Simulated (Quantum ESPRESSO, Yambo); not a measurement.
# ZrS2 (1T monolayer): G0W0 with Yambo, start to end, part 2 of 2

Aim: the G0W0 gap of ZrS2 (1T monolayer) on PBE, step by step.

Quantum ESPRESSO 7.5 and Yambo 5.3.0; PBE and many-body steps on it, plane waves. Known limits of the many-body steps: not at the basis limit; no spin-orbit coupling.

So far. Step 3 (Bands along the symmetry lines): The gap is 1.195 eV, −0.022 eV from the run before at this level. Step 4 (Empty states on the mesh, 6×6×1 mesh, 141 bands): On this mesh the gap is 1.195 eV.

### 5. Conversion and set-up

This step: Yambo 5.3.0; conversion and set-up on PBE, plane waves, norm-conserving pseudopotentials.

The states are converted to the many-body program's format and the q mesh is built.

On the command line:

```
(cd o/x.save; p2y > p2y.log; mv SAVE ../..); yambo > setup.log
```

The program printed:

```text
 Yambo, version 5.3.0

 [02] CORE Variables Setup
 =========================

  [02.01] Unit cells
  ==================

  Cell kind             :  HCP
  Atoms in the cell     :  Zr  S
  number of Zr atoms    :  1
  number of S  atoms    :  2

  List of atomic masses
  Mass of Zr    :  91.22400
  Mass of S     :  32.06000

  List of atomic coordinates    : [cc]
  Zr1       :   0.00000   0.00000  15.11781  order 1
  S1       : -0.41124E-09   4.0212       17.855      order 2
  S2       :   3.48246   2.01060  12.38053  order 3

  Alat factors          :   6.96493   6.03180  30.23562 [a.u.]
  Direct lattice volume :   1270.23    [a.u.]
  Direct lattice vectors:  A[ 1 ]  A[ 2 ]  A[ 3 ]
   A[ 1 ]:  1.000000  0.000000  0.000000  [iru]
   6.964926  0.000000  0.000000  [cc]
   A[ 2 ]: -0.500000  1.000000  0.000000  [iru]
  -3.482463  6.031803  0.000000  [cc]
   A[ 3 ]:  0.000000  0.000000  1.000000  [iru]
    0.00000   0.00000  30.23562  [cc]

  Recip. lattice volume :  0.195280 [a.u.]
  Recip. lattice vectors:  B[ 1 ]  B[ 2 ]  B[ 3 ]
   B[ 1 ]:  1.000000  0.500000  0.000000  [iku]
   0.902118  0.520838 -0.000000  [cc]
   B[ 2 ]:  0.000000  1.000000  0.000000  [iku]
   0.000000  1.041676  0.000000  [cc]
   B[ 3 ]:  0.000000  0.000000  1.000000  [iku]
   0.000000 -0.000000  0.207807  [cc]

  [02.02] Symmetries
  ==================

  Inversion symmetry    : yes
  Spatial inversion     : yes
  Inversion index       :   7
  K-space Time-reversal : no
  Magnetic symmetries   : no
  Group table correct   : yes
  Symmetries units      :  [cc]

   [S  1]:   1.0000       0.0000       0.0000     -0.58117E-16   1.0000       0.0000       0.0000       0.0000       1.0000
   [S  2]:   1.0000       0.0000       0.0000      0.31329E-10  -1.0000       0.0000       0.0000       0.0000      -1.0000
   [S  3]: -0.500000  0.866025  0.000000 -0.866025 -0.500000  0.000000  0.000000  0.000000  1.000000
[...]
[S 11]:  0.500000  0.866025  0.000000  0.866025 -0.500000  0.000000  0.000000  0.000000  1.000000
   [S 12]:  0.500000 -0.866025  0.000000 -0.866025 -0.500000  0.000000  0.000000  0.000000  1.000000

  [02.03] Reciprocal space
  ========================

  nG shells         :   3622
  nG charge         :   75723
  nG WFs            :  11819
  nC WFs            :   9571
  G-vecs. in first 80 shells:  [ Number ]
     1    3    5    7    9   11   17   29   41
    53   55   67   69   81   93   95  107  113
   125  137  139  151  163  175  177  189  195
[...]
787   799   801   825   837   849   861   873
  ...
  Shell energy in first 80 shells:  [ mHa ]
[...]
4232.02      4240.26      4329.37      4337.61      4575.12      4736.88      4774.57      4782.81      4855.82
    4858.19      4882.90      4904.49      4969.27      5077.23      5179.70      5228.37      5276.67      5279.42
[...]
K/Q-points units:
  rlu = crystal or reduced units; cc = cartesian coordinates; iku = interal k-units

  K [1]          [rlu]:  0.000000  0.000000  0.000000
         WF components:   9571
  K [2]          [rlu]:  0.000000  0.166667  0.000000
         WF components:   9527
  K [3]          [rlu]:  0.000000  0.333333  0.000000
         WF components:   9476
  K [4]          [rlu]:  0.000000 -0.500000  0.000000
         WF components:   9422
  K [5]          [rlu]:  0.166667  0.166667  0.000000
         WF components:   9491
  K [6]          [rlu]:  0.166667  0.333333  0.000000
         WF components:   9454
  K [7]          [rlu]:  0.333333  0.333333  0.000000
         WF components:   9498

  [02.05] Energies & Occupations
  ==============================

  [X] === General ===
  [X] Electronic Temperature                        :  0.000000  0.000000 [eV K]
  [X] Bosonic    Temperature                        :  0.000000  0.000000 [eV K]
  [X] Finite Temperature mode                       : no
  [X] El. density                                   :  0.12750E+24 [cm-3]
  [X] Fermi Level                                   : -1.601933 [eV]

  [X] === Gaps and Widths ===
  [X] Conduction Band Min                           :  1.195335 [eV]
  [X] Valence Band Max                              :  0.000000 [eV]
  [X] Filled Bands                                  :  12
  [X] Empty Bands                                   :   13  141
  [X] Direct Gap                                    :  1.687896 [eV]
  [X] Direct Gap localized at k                     :  1
  [X] Indirect Gap                                  :  1.195335 [eV]
  [X] Indirect Gap between kpts                     :   1   4
  [X] Last valence band width                       :  1.513109 [eV]
  [X] 1st conduction band width                     :  1.188326 [eV]

  E @ K [1]:  [eV]
  -48.90581 -26.95864 -26.81281 -26.81281 -12.34445 -11.20320  -3.64999  -2.60013
[...]
occ @ K [1]
[...]
E @ K [2]:  [eV]
[...]
occ @ K [2]
[...]
E @ K [3]:  [eV]
[...]
occ @ K [3]
[...]
E @ K [4]:  [eV]
[...]
occ @ K [4]
[...]
E @ K [5]:  [eV]
[...]
occ @ K [5]
[...]
E @ K [6]:  [eV]
[...]
occ @ K [6]
[...]
E @ K [7]:  [eV]
[...]
occ @ K [7]
[...]
2.000000  2.000000  2.000000  2.000000  0.000000  0.000000  0.000000  0.000000
   0.000000  0.000000  0.000000  0.000000  0.000000  0.000000  0.000000  0.000000

 [03] Transferred momenta grid and indexing
 ==========================================

 IBZ Q-points                                      :   7
 BZ  Q-points                                      :   36

 K/Q-points units:
 rlu = crystal or reduced units; cc = cartesian coordinates; iku = interal k-units

 Q [1]          [rlu]:  0.000000  0.000000  0.000000
 Q [2]          [rlu]: -0.11185E-16  0.16667       0.0000
 Q [3]          [rlu]: -0.22369E-16  0.33333       0.0000
 Q [4]          [rlu]:  0.33554E-16 -0.50000       0.0000
 Q [5]          [rlu]:  0.166667  0.166667  0.000000
 Q [6]          [rlu]:  0.166667  0.333333  0.000000
 Q [7]          [rlu]:  0.333333  0.333333  0.000000

  [03.01] X indexes
  =================

   [03.01.01] Sigma indexes
   ========================

 [06] Game Over & Game summary
```

Hardware: 1 MPI rank of Arm Neoverse V1, shared host.

### 6. Screening and self-energy, 6×6×1 mesh, 141 bands, screening to 142.9 eV

G0W0 replaces the xc potential by the self-energy, built once from these orbitals. Only a window of levels is corrected, while the sums run over the empty bands that the input names.

This step: G0W0 on PBE, plane waves, norm-conserving pseudopotentials.

The input, gw1.in:

```
HF_and_locXC
gw0
dyson
ppa
em1d
rim_cut
rim_w
RandQpts= 3000000
RandGvec= 100 RL
CUTGeo= "slab z"
RandGvecW= 9 RL
EXXRLvcs= 58 Ry
VXCRLvcs= 232 Ry
Chimod= "HARTREE"
% BndsRnXp
 1 | 141 |
%
NGsBlkXp= 10.5 Ry
% LongDrXp
 1 | 1 | 0 |
%
% GbndRnge
 1 | 141 |
%
DysSolver= "n"
ExtendOut
PPAPntXp= 27.21138 eV
% QPkrange
 1 | 7 | 7 | 15 |
%
```

On the command line:

```
OMP_NUM_THREADS=1 mpirun -n 4 yambo -F gw1.in -J gw1 -C gw1 > gw1.log
```

The program printed:

```text
 Yambo, version 5.3.0

 [02] CORE Variables Setup
 =========================

  [... cell, symmetries and grids as in the set-up ...]

  [02.05] Energies & Occupations
  ==============================

  [X] === General ===
  [X] Electronic Temperature                        :  0.000000  0.000000 [eV K]
  [X] Bosonic    Temperature                        :  0.000000  0.000000 [eV K]
  [X] Finite Temperature mode                       : no
  [X] El. density                                   :  0.12750E+24 [cm-3]
  [X] Fermi Level                                   : -1.601933 [eV]

  [X] === Gaps and Widths ===
  [X] Conduction Band Min                           :  1.195335 [eV]
  [X] Valence Band Max                              :  0.000000 [eV]
  [X] Filled Bands                                  :  12
  [X] Empty Bands                                   :   13  141
  [X] Direct Gap                                    :  1.687896 [eV]
  [X] Direct Gap localized at k                     :  1
  [X] Indirect Gap                                  :  1.195335 [eV]
  [X] Indirect Gap between kpts                     :   1   4
  [X] Last valence band width                       :  1.513109 [eV]
  [X] 1st conduction band width                     :  1.188326 [eV]

 [03] Transferred momenta grid and indexing
 ==========================================

 IBZ Q-points                                      :   7
 BZ  Q-points                                      :   36

 K/Q-points units:
 rlu = crystal or reduced units; cc = cartesian coordinates; iku = interal k-units

 Q [1]          [rlu]:  0.000000  0.000000  0.000000
 Q [2]          [rlu]: -0.11185E-16  0.16667       0.0000
 Q [3]          [rlu]: -0.22369E-16  0.33333       0.0000
 Q [4]          [rlu]:  0.33554E-16 -0.50000       0.0000
 Q [5]          [rlu]:  0.166667  0.166667  0.000000
 Q [6]          [rlu]:  0.166667  0.333333  0.000000
 Q [7]          [rlu]:  0.333333  0.333333  0.000000

 [04] Coloumb potential Random Integration (RIM)
 ===============================================

 Performing RIM of v_slab

  [04.01] RIM initialization
  ==========================

  * Diagonal components only detected *

  8 x (sBL volume)        :  0.043395 [a.u.]
  sBZ random points       :  3000000
  Points outside the sBZ  :  24000829
  RL volume               :  0.195280 [a.u.]
  Integrated volume       :  0.195273 [a.u.]

  [04.02] RIM integrals
  =====================

  Gamma point sphere radius             :  0.040765 [a.u.]
  Points outside the sphere             :  2398884
  [Int_sBZ(q=0) 1/q^2]*(Vol_sBZ)^(-1/3) =:  7.554583
                                 should be <:  7.795600

  Summary of Coulomb integrals for non-metallic bands |Q|[au] RIM/Bare

  Q [1] 0.100000E-4 0.969083 * Q [2] 0.173613 1.029337
  Q [5] 0.300706 1.033098 * Q [3] 0.347225 1.028345
  Q [6] 0.459336 1.018893 * Q [4] 0.520838 1.015275
  Q [7] 0.601412 1.011521
  Non-periodic chartesian directions : none
  Optical renormalization            :  30.23562 [au]
  Polarizability dimension           : length

 [05] Coloumb potential CutOffslab
 =================================

 Cut directionsZ
 Slab Cutoff:Z
 Symmetry test passed : yes

 [06] Dipoles
 ============

  [06.01] Setup: observables and procedures
  =========================================

  [WARNING] [x,Vnl] slows the Dipoles computation. To neglect it rename the ns.kb_pp file

 [07] Dynamic Dielectric Matrix (PPA)
 ====================================

 [WR./gw1//ndb.pp]---------------------------------------------------------------
  Brillouin Zone Q/K grids (IBZ/BZ)                :    7   36    7   36
  RL vectors                                       :  11833 [WF]
  Coulomb cutoff potential                         : slab z
  Electronic Temperature                           :  0.000000 [K]
  Bosonic    Temperature                           :  0.000000 [K]
  PPA    diel. fun.  energies                      : Perdew, Burke & Ernzerhof(X)+Perdew, Burke & Ernzerhof(C)
  wavefunctions                                    : Perdew, Burke & Ernzerhof(X)+Perdew, Burke & Ernzerhof(C)
  Global Gauge                                     : length
  X matrix size                                    :   715
  X band range                                     :    1  141
  X e/h energy range                               : -1.000000 -1.000000 [eV]
  X Time ordering                                  : R
  X Hxc Kernel                                     : HARTREE
  X Drude frequency                                :  0.000000  0.000000
  X poles                                          :  100.0000 [o/o]
  RL vectors in the sum                            :  11833
  [r,Vnl] included                                 : yes
  Field direction                                  :  0.707107E-5  0.707107E-5   0.00000
  BZ energy Double Grid                            : no
  BZ energy DbGd points                            : 0
  BZ Q point size factor                           : -1.000000
  X Optical Averaged directions                    : none

 [08] Local Exchange-Correlation + Non-Local Fock
 ================================================

 [VXC] Plane waves :   75723
 [EXS] Plane waves :   9583

 QP @ state[ 1 ] K range:   1   7
 QP @ state[ 1 ] b range:   7  15

 [xc] Functional : Perdew, Burke & Ernzerhof(X)+Perdew, Burke & Ernzerhof(C)
 [xc] LIBXC used to calculate xc functional
  PP Number of Atomic Species                      :  2
  NLCC RL compoments                               :   75723
  PP Number of Atomic Species                      :  2
  NLCC RL compoments                               :   75723

 [xc] E_xc :  -10.43690 [Ha]
      E_xc :  -20.87379 [Ry]

  Local XC kind (lXC) : Perdew, Burke & Ernzerhof(X)+Perdew, Burke & Ernzerhof(C)
  Non-Local XC kind (nlXC) : Hartree-Fock

  Corrections @ K [1] :  [eV]
 <7|nlXC|7> = -15.80793  0.71852E-17 <7|lXC|7> = -11.87663  0.000000
 <8|nlXC|8> = -16.71289  0.48062E-17 <8|lXC|8> = -13.58769  0.000000
 <9|nlXC|9> = -16.71289 -0.42049E-17 <9|lXC|9> = -13.58769  0.18882E-15
 <10|nlXC|10> = -15.11111  0.26999E-17 <10|lXC|10> = -12.17109  0.47204E-16
 <11|nlXC|11> = -15.89444  0.30868E-18 <11|lXC|11> = -13.53776  0.18882E-15
 <12|nlXC|12> = -15.89444  0.76781E-18 <12|lXC|12> = -13.53776  0.000000
 <13|nlXC|13> = -8.594698  0.15452E-17 <13|lXC|13> = -13.98421  0.000000
 <14|nlXC|14> = -8.594704 -0.39326E-18 <14|lXC|14> = -13.98421  0.000000
 <15|nlXC|15> = -7.891038  0.34947E-18 <15|lXC|15> = -13.43972  0.18882E-15

  Corrections @ K [2] :  [eV]
 <7|nlXC|7> = -15.79755 -0.17116E-18 <7|lXC|7> = -12.02047  0.000000
[...]
Corrections @ K [3] :  [eV]
[...]
Corrections @ K [4] :  [eV]
[...]
Corrections @ K [5] :  [eV]
[...]
Corrections @ K [6] :  [eV]
[...]
Corrections @ K [7] :  [eV]
[...]
<11|nlXC|11> = -16.16960 -0.33467E-17 <11|lXC|11> = -13.03873  0.000000
 <12|nlXC|12> = -15.96969 -0.68679E-17 <12|lXC|12> = -12.58095  0.000000
 <13|nlXC|13> = -8.096591  0.17535E-17 <13|lXC|13> = -13.96250  0.18882E-15
 <14|nlXC|14> = -8.469204 -0.10140E-19 <14|lXC|14> = -14.35042  0.000000
 <15|nlXC|15> = -8.469196  0.13521E-17 <15|lXC|15> = -14.35041 -0.94408E-16

  [08.01] Hartree-Fock occupations report
  =======================================

  [Hartree-Fock] === General ===
  [Hartree-Fock] Electronic Temperature             :  0.000000  0.000000 [eV K]
  [Hartree-Fock] Bosonic    Temperature             :  0.000000  0.000000 [eV K]
  [Hartree-Fock] Finite Temperature mode            : no
  [Hartree-Fock] El. density                        :  0.12750E+24 [cm-3]
  [Hartree-Fock] Fermi Level                        : -1.601933 [eV]

  [Hartree-Fock] === Gaps and Widths ===
  [Hartree-Fock] Conduction Band Min                :  5.754747 [eV]
  [Hartree-Fock] Valence Band Max                   : -2.356676 [eV]
  [Hartree-Fock] Filled Bands                       :  12
  [Hartree-Fock] Empty Bands                        :   13  141
  [Hartree-Fock] Direct Gap                         :  9.434087 [eV]
  [Hartree-Fock] Direct Gap localized at k          :  1
  [Hartree-Fock] Indirect Gap                       :  8.111423 [eV]
  [Hartree-Fock] Indirect Gap between kpts          :   1   4
  [Hartree-Fock] Last valence band width            :  2.545170 [eV]
  [Hartree-Fock] 1st conduction band width          :  2.494828 [eV]

 [09] Dyson equation: Newton solver
 ==================================

  [09.01] RIM-W interpolation
  ===========================

  [WARNING] RIM-W works only for 2D semiconductors with slab cutoff
  Found compatible q grid: 2D
  q_min[ 1 ]:  0.16667      0.47741E-11   0.0000     [rlu]
   0.166667  0.083333  0.000000 [iku]
  q_min[ 2 ]:  0.11185E-16  0.16667       0.0000     [rlu]
   0.11185E-16  0.16667       0.0000     [iku]
  G-vectors :   9
  G-vectors loaded:   63
  Number of interpolated frequencies:  2

  Evaluating coefficients q = 0
  Evaluating coefficients q = 0

  [09.02] RIM-W integrals
  =======================

  8 x (sBL volume)        :  0.043395 [a.u.]
  sBZ random points       :  3000000
  Points outside the sBZ  :  24000829
  RL volume               :  0.195280 [a.u.]
  Integrated volume       :  0.195273 [a.u.]

  [09.03] RIM integrals
  =====================

  Comparison between head Wc = W - v averages: < Wc > [au] RIM-W/RIM

   < -Wc [Q = 1] > 0.331251E-1 0.419024E-4 * < -Wc [Q = 2] > 0.004780 0.004597
   < -Wc [Q = 3] > 0.863132E-3 0.846088E-3 * < -Wc [Q = 4] > 0.296097E-3 0.293086E-3
   < -Wc [Q = 5] > 0.001255 0.001225 * < -Wc [Q = 6] > 0.415363E-3 0.410563E-3
   < -Wc [Q = 7] > 0.200100E-3 0.198692E-3

  Comparison between head Wc = W - v averages: < Wc > [au] RIM-W/RIM

   < -Wc [G = 1,G`=0] > 0.331251E-1 0.419024E-4 * < -Wc [G = 2,G`=0] >-0.002141 0.000000
   < -Wc [G = 3,G`=0] >-0.002141 0.000000 * < -Wc [G = 4,G`=0] > 0.497008E-4  0.00000
   < -Wc [G = 5,G`=0] > 0.496820E-4  0.00000 * < -Wc [G = 6,G`=0] > 0.116314E-3  0.00000
   < -Wc [G = 7,G`=0] > 0.116347E-3  0.00000 * < -Wc [G = 8,G`=0] >-0.329333E-4  0.00000
   < -Wc [G = 9,G`=0] >-0.329388E-4  0.00000

 [10] G0W0 (W PPA)
 =================

 [  GW  ] Bands range     :    1  141
 [GW/PPA] G damping       :  0.100000 [eV]

 QP @ state[ 1 ] K range:   1   7
 QP @ state[ 1 ] b range:   7  15

  Sc/G bands                                       :    1  141
  Sc/G damping                                     :  0.100000 ev
  Sc bands terminator                              : no
  Sx RL components                                 :   9583

  QP @ state[ 1 ] K range                          :   1   7
  QP @ state[ 1 ] b range                          :   7  15
  GF energies kind                                 : Perdew, Burke & Ernzerhof(X)+Perdew, Burke & Ernzerhof(C)
  GF WF`s kind                                     : Perdew, Burke & Ernzerhof(X)+Perdew, Burke & Ernzerhof(C)
  Xs energies kind                                 : Perdew, Burke & Ernzerhof(X)+Perdew, Burke & Ernzerhof(C)
  Xs WF`s kind                                     : Perdew, Burke & Ernzerhof(X)+Perdew, Burke & Ernzerhof(C)

 [14] Game Over & Game summary
```

Hardware: 4 MPI ranks.

Numbers from this step:

```yaml
g0w0_gap_on_the_mesh: 2.690 eV
starting_gap_on_the_mesh: 1.195 eV
k_of_the_valence_top: 0, 0, 0
k_of_the_conduction_bottom: 0, -0.5, 0
least_direct_g0w0_gap_on_the_computed_points: 3.382 eV
z_at_the_valence_top: 0.7446
z_at_the_conduction_bottom: 0.7565
```

The gap on the mesh goes from 1.20 eV to 2.69 eV, a correction of +1.49 eV. The start differs from the 1.22 eV found before because the two sample other k points.

Limits: finite bands, cutoff and mesh; no spin-orbit coupling. v1 is the top filled band, c1 the lowest empty one. The levels before and after the correction (eV, zero at the valence-band top of each column):

```
           conduction bottom  valence top
Kohn-Sham               1.20         0.00
     G0W0               2.69         0.00
```

```
                   level  energy (eV)
Kohn-Sham           Γ v4       -2.600
Kohn-Sham           Γ v3       -0.783
Kohn-Sham        Γ v2-v1        0.000
Kohn-Sham        Γ c1-c2        1.688
Kohn-Sham           Γ c3        2.629
Kohn-Sham  (0 -0.5 0) v4       -2.364
Kohn-Sham  (0 -0.5 0) v3       -2.170
Kohn-Sham  (0 -0.5 0) v2       -1.110
Kohn-Sham  (0 -0.5 0) v1       -0.926
Kohn-Sham  (0 -0.5 0) c1        1.195
Kohn-Sham  (0 -0.5 0) c2        3.358
Kohn-Sham  (0 -0.5 0) c3        3.638
     G0W0           Γ v4       -2.537
     G0W0           Γ v3       -0.939
     G0W0        Γ v2-v1        0.000
     G0W0        Γ c1-c2        3.382
     G0W0           Γ c3        4.277
     G0W0  (0 -0.5 0) v4       -2.335
     G0W0  (0 -0.5 0) v3       -2.188
     G0W0  (0 -0.5 0) v2       -1.252
     G0W0  (0 -0.5 0) v1       -1.018
     G0W0  (0 -0.5 0) c1        2.690
     G0W0  (0 -0.5 0) c2        5.182
     G0W0  (0 -0.5 0) c3        5.638
```

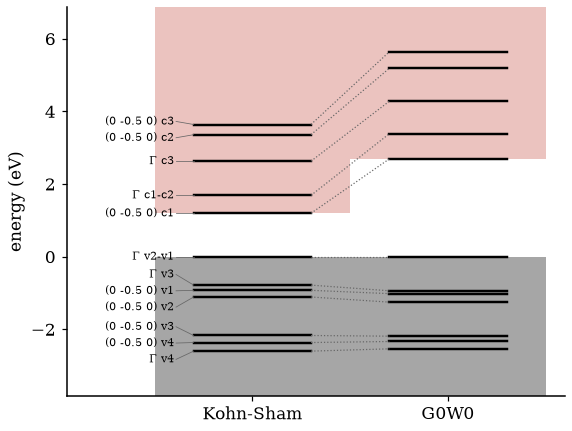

Levels before and after the correction. Shaded: valence and conduction bands.

### 7. Where the time went

Times are wall times on the hardware named with each run, good to a factor of about two.

```
                          step    time  memory (GiB)
                  ground state    12 s          0.41
bands along the symmetry lines   8.9 s          0.33
      empty states on the mesh    30 s          0.71
```

### 8. What came out

```
PBE gap              : 1.20 eV, indirect
G0W0 gap on the mesh : 2.69 eV
GW settings          : 6×6×1 mesh, 141 bands, screening to 142.9 eV, Godby-Needs plasmon pole
known limits         : not at the basis limit; no spin-orbit coupling
```

What this shows: G0W0 moves the gap on the mesh from 1.20 eV to 2.69 eV (+1.49 eV), with Z of 0.74 and 0.76 at the edges. The dearest step here is «screening and self-energy». Bands and cutoff are finite, so the gap is not at the basis limit. The miss can reach some tenths of an eV and take either sign; the mesh is an error of its own. The many-body steps are scalar-relativistic: spin-orbit coupling is not in them.

[Paths, hosts, dates, memory and timing lines, banners, echoed tables and standing remarks are left out of the program output.]

[Logs are printed without paths, hosts, clocks, repeated set-up lines and the standing remarks that a program may print on its own settings, such as how far it seeks lower states.]

[Runs of the session that timed out or met a known fault of the program may be left out.]

[Hosts, paths, dates, database ids (printed as entryN), source tags and the programs' standing remarks are cut or masked in the printed files.]
